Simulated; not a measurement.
# 1T-VS₂ monolayer: electron bands by spin

1T-VS₂ monolayer, with a = 3.315 Å in the plane. Computed with PBE+U (a plane-wave cutoff of 420 eV and 18 × 18 × 1 k-points). The cell of 3 atoms carries a moment of 1.16 μB. Zero is the Fermi level, the same for both spins.

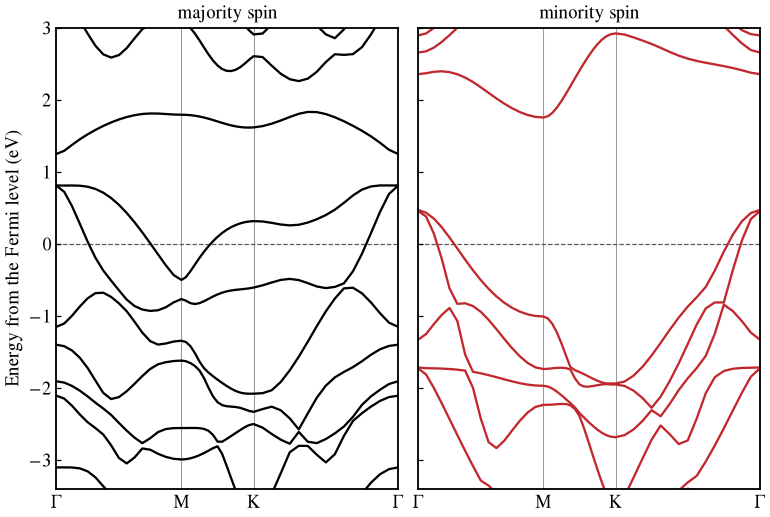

Two majority bands cross the Fermi level. Two minority bands cross the Fermi level. The bands are those of this one magnetic state; whether another order of the moments lies lower isn't tested here.

The run (SCF, bands and DOS, PBE+U-D3(BJ), spin-polarised, VS2, 3 atoms, k-mesh 18×18×1, cutoff 420 eV) took 8 min on 2 threads of Arm Neoverse V2, shared host.
